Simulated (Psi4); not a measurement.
# CN− (cyanide): a chain of runs

Aim: a geometry optimisation (wB97X-D/STO-3G), then the harmonic vibrations, then a single-point energy (FNO-CCSD(T)/cc-pVTZ) of CN− (cyanide). 

The calculation is run with Psi4 1.11.

**1. The system as given**

CN− has 2 atoms, charge -1, and is taken as a singlet. SMILES: `[C-]#N`. All atoms were displaced at random from a relaxed shape. The run starts from this shape.

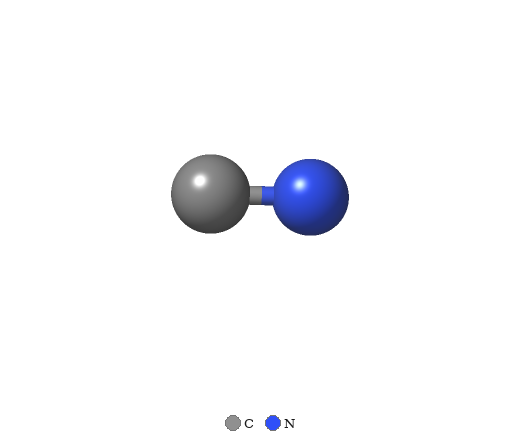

Viewed from a chosen angle; carbon grey, nitrogen blue.

**2. A structure relaxation at wB97X-D/STO-3G (density fitting) (run 1)**

input.dat

```
memory 1.6 GB

molecule {
  -1 1
  C
  N 1 r2

  r2 = 1.052193
}

set basis STO-3G
set reference rks
set geom_maxiter 60

optimize("wb97x-d")
```

Started as:

```
psi4 input.dat output.dat -n 1
```

output.dat:

```text
[...]
  Running in c2v symmetry.
[...]
  Nuclear repulsion =   21.122971591846746
[...]
  Multiplicity = 1
[...]
  Nalpha       = 7
  Nbeta        = 7
[...]
    Number of basis functions: 10
[...]
   @DF-RKS iter   1:   -91.37957828359066   -5.52309e-01   2.02354e-02 DIIS/ADIIS
[...]
   @DF-RKS iter   6:   -91.45358029841897   -2.84217e-14   7.38297e-11 DIIS
[...]
    Orbital Energies [Eh]
    ---------------------
    Doubly Occupied:
       1A1   -13.708650     2A1    -9.522658     3A1    -0.510223
       4A1    -0.022121     1B1     0.068839     1B2     0.068839
       5A1     0.135476
[...]
  @DF-RKS Final Energy:   -91.45358029841897
   => Energetics <=
    Nuclear Repulsion Energy =             18.5734824341663867
    One-Electron Energy =                -167.0229041620487465
    Two-Electron Energy =                  65.8637429907035852
    DFT Exchange-Correlation Energy =      -8.8679006050614966
    Empirical Dispersion Energy =          -0.0000009561786976
    VV10 Nonlocal Energy =                  0.0000000000000000
    Total Energy =                        -91.4535802984189701
[...]
 Multipole Moments:
 ------------------------------------------------------------------------------------
     Multipole            Electronic (a.u.)      Nuclear  (a.u.)        Total (a.u.)
 ------------------------------------------------------------------------------------
 L = 1.  Multiply by 2.5417464519 to convert [e a0] to [Debye]
 Dipole X            :          0.0000000            0.0000000            0.0000000
 Dipole Y            :          0.0000000            0.0000000            0.0000000
 Dipole Z            :          0.2201654           -0.0016039            0.2185614
 Magnitude           :                                                    0.2185614
[...]
  -Total Gradient:
     Atom            X                  Y                   Z
    ------   -----------------  -----------------  -----------------
       1       -0.000000000000     0.000000000000     0.000044654752
       2       -0.000000000000     0.000000000000    -0.000163565966
[...]
    Final optimized geometry and variables:
    Molecular point group: c2v
    Full point group: C_inf_v
    Geometry (in Angstrom), charge = -1, multiplicity = 1:
    C
    N             1          r2
    r2        =    1.1966222773
    Psi4 run time: 0:00:03.61
[...]
```

The script printed:

```text
Optimizer: Optimization complete!
```

It took 4.5 s on 1 thread of Intel Xeon 6975P-C (Granite Rapids), shared host; peak memory 0.23 GiB.

The path in brief:

```csv
step,energy from the first frame kept (eV),largest force (eV/Å)
0,0.0000,27.8402
1,-1.6778,3.7929
2,-1.7238,1.2928
3,-1.7296,0.4660
4,-1.7304,0.1724
5,-1.7305,0.0655
6,-1.7305,0.0084
```

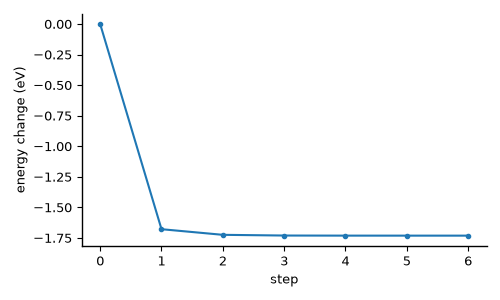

Energy along the run.

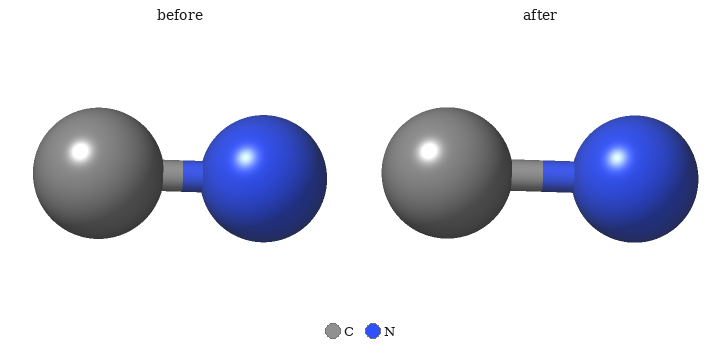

Before and after, at one scale.

After the run. Bond lengths: C1–N2 1.197 Å.

**3. Vibrational wavenumbers at wB97X-D/STO-3G (density fitting) (run 2)**

calc.in

```
memory 1600 mb

molecule geom {
  -1 1
  C      0.459470    -0.183949     0.309999
  N     -0.510624     0.240647    -0.247263
}

set {
  basis STO-3G
  t 298.15
  rotational_symmetry_number 1
}

frequencies('wb97x-d')
print_variables()
```

Started as:

```
psi4 -i calc.in -o calc.out -n 1
```

calc.out:

```text
[...]
  Running in c2v symmetry.
[...]
  Nuclear repulsion =   18.573481175204940
[...]
  Multiplicity = 1
[...]
  Nalpha       = 7
  Nbeta        = 7
[...]
    Number of basis functions: 10
[...]
   @DF-RKS iter   1:   -91.43125019537763   -9.37219e-01   2.94882e-02 DIIS/ADIIS
[...]
  Running in cs symmetry.
[...]
   @DF-RKS iter   8:   -91.45358029720188   -4.26326e-14   3.67517e-10 DIIS
[...]
    Orbital Energies [Eh]
    ---------------------
    Doubly Occupied:
       1Ap   -13.708650     2Ap    -9.522658     3Ap    -0.510223
       4Ap    -0.022121     1App    0.068839     5Ap     0.068839
       6Ap     0.135476
[...]
  @DF-RKS Final Energy:   -91.45358029720188
   => Energetics <=
    Nuclear Repulsion Energy =             18.5734741491558850
    One-Electron Energy =                -167.0228889772524212
    Two-Electron Energy =                  65.8637358539923810
    DFT Exchange-Correlation Energy =      -8.8679003669164782
    Empirical Dispersion Energy =          -0.0000009561812567
    VV10 Nonlocal Energy =                  0.0000000000000000
    Total Energy =                        -91.4535802972018814
[...]
 Multipole Moments:
 ------------------------------------------------------------------------------------
     Multipole            Electronic (a.u.)      Nuclear  (a.u.)        Total (a.u.)
 ------------------------------------------------------------------------------------
 L = 1.  Multiply by 2.5417464519 to convert [e a0] to [Debye]
 Dipole X            :          0.0000000            0.0000000            0.0000000
 Dipole Y            :          0.0001915           -0.0000014            0.0001901
 Dipole Z            :         -0.2201652            0.0016039           -0.2185612
 Magnitude           :                                                    0.2185613
[...]
  -Total Gradient:
     Atom            X                  Y                   Z
    ------   -----------------  -----------------  -----------------
       1        0.000000000000     0.000000037739    -0.000043387837
       2        0.000000000000    -0.000000141170     0.000162300194
[...]
  ==> Harmonic Vibrational Analysis <==
[...]
  Freq [cm^-1]                2260.4133
[...]
  IR activ [km/mol]             2.0514
[...]
  Total E_0, Enthalpy at 0 [K]                                                          -91.44843069 [Eh]
[...]
  Total H, Enthalpy at  298.15 [K]                                                      -91.44512586 [Eh]
[...]
  Total G, Gibbs energy at  298.15 [K]                                                  -91.46750363 [Eh]
[...]
```

It took 5.4 s on 1 thread of Intel Xeon 6975P-C (Granite Rapids), shared host; peak memory 0.22 GiB.

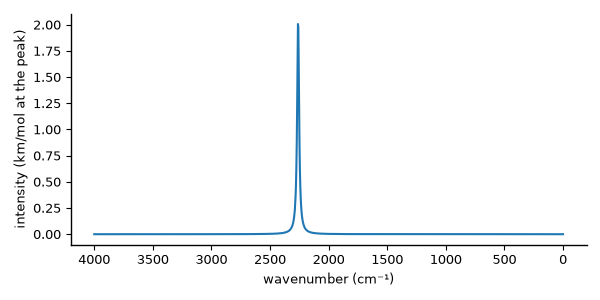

Harmonic infrared spectrum, unscaled, lines broadened by 10 cm⁻¹.

**4. A single-point energy at FNO-CCSD(T)/cc-pVTZ (run 3)**

input.in

```
memory 1600 mb

molecule {
  -1 1
  C      0.459470    -0.183949     0.309999
  N     -0.510624     0.240647    -0.247263
  symmetry c1
}

set {
  reference rhf
  scf_type pk
  freeze_core true
}

energy('fno-ccsd(t)/cc-pVTZ')
```

Started as:

```
psi4 -i input.in -o input.out -n 1
```

input.out:

```text
[...]
  Running in c1 symmetry.
[...]
  Nuclear repulsion =   18.573481175204940
[...]
  Multiplicity = 1
[...]
  Nalpha       = 7
  Nbeta        = 7
[...]
    Number of basis functions: 60
[...]
   @RHF iter   1:   -92.25565458256689   -1.06400e+00   6.41048e-03 DIIS/ADIIS
[...]
   @RHF iter  10:   -92.32974597535589   -1.91847e-12   4.08232e-09 DIIS
[...]
    Orbital Energies [Eh]
    ---------------------
    Doubly Occupied:
       1A    -15.269402     2A    -10.952768     3A     -0.896248
       4A     -0.329946     5A     -0.178253     6A     -0.171104
       7A     -0.171104
[...]
  @RHF Final Energy:   -92.32974597535589
   => Energetics <=
    Nuclear Repulsion Energy =             18.5734811752049396
    One-Electron Energy =                -165.8688045802535385
    Two-Electron Energy =                  54.9655774296927149
    Total Energy =                        -92.3297459753558911
[...]
 Multipole Moments:
 ------------------------------------------------------------------------------------
     Multipole            Electronic (a.u.)      Nuclear  (a.u.)        Total (a.u.)
 ------------------------------------------------------------------------------------
 L = 1.  Multiply by 2.5417464519 to convert [e a0] to [Debye]
 Dipole X            :         -0.0000000            0.0000000           -0.0000000
 Dipole Y            :         -0.0000000            0.0000000           -0.0000000
 Dipole Z            :         -0.1613320            0.0016039           -0.1597280
 Magnitude           :                                                    0.1597280
[...]
      * MP2 total energy:                    -92.673545395059
[...]
      * MP2 total energy:                    -92.673545395059
[...]
      * MP3 total energy:                    -92.670461035957
[...]
      * CCSD total energy:                   -92.674928438237
[...]
      * CCSD(T) total energy                 -92.693753478215
[...]
```

Wall time 3 s (1 thread of Intel Xeon 6975P-C (Granite Rapids), shared host); peak memory 0.32 GiB.

**5. Results**

```
                                                                         quantity             value
                                   run 1, wB97X-D/STO-3G: total energy at the end      -91.45358 Eh
                                               run 1, wB97X-D/STO-3G: HOMO energy           3.69 eV
                                               run 1, wB97X-D/STO-3G: LUMO energy          18.25 eV
     run 1, wB97X-D/STO-3G: HOMO–LUMO gap (to an unbound level, set by the basis)          14.56 eV
                                               run 1, wB97X-D/STO-3G: bond length           1.197 Å
                                         run 1, wB97X-D/STO-3G: dispersion energy       0.00 kJ/mol
                                       run 2, wB97X-D/STO-3G: harmonic wavenumber         2260 cm⁻¹
                                         run 2, wB97X-D/STO-3G: zero-point energy       13.5 kJ/mol
 run 2, wB97X-D/STO-3G: ideal-gas entropy at 298.15 K (symmetry number 1 as used)  47.1 cal/(mol K)
                                         run 3, FNO-CCSD(T)/cc-pVTZ: total energy      -92.69375 Eh
                  run 3, FNO-CCSD(T)/cc-pVTZ: HOMO energy (Hartree–Fock orbitals)          -4.66 eV
                  run 3, FNO-CCSD(T)/cc-pVTZ: LUMO energy (Hartree–Fock orbitals)          12.36 eV
run 3, FNO-CCSD(T)/cc-pVTZ: HOMO–LUMO gap (to an unbound level, set by the basis)          17.02 eV
          run 3, FNO-CCSD(T)/cc-pVTZ: correlation energy (2 core orbitals frozen)        -364.0 mEh
                                       run 3, FNO-CCSD(T)/cc-pVTZ: (T) correction        -18.83 mEh
                                        run 3, FNO-CCSD(T)/cc-pVTZ: T1 diagnostic             0.015
```

**Reading.** The optimisation (run 1, wB97X-D/STO-3G) took 7 steps and changed the energy by -1.731 eV. The HOMO (run 1, wB97X-D/STO-3G) lies at positive energy, 3.69 eV; only total energies tell whether the electron is bound. The one mode (run 2, wB97X-D/STO-3G) is real, so the shape is a minimum at this level. The triples (run 3, FNO-CCSD(T)/cc-pVTZ) make up 5.2 % of the correlation energy.
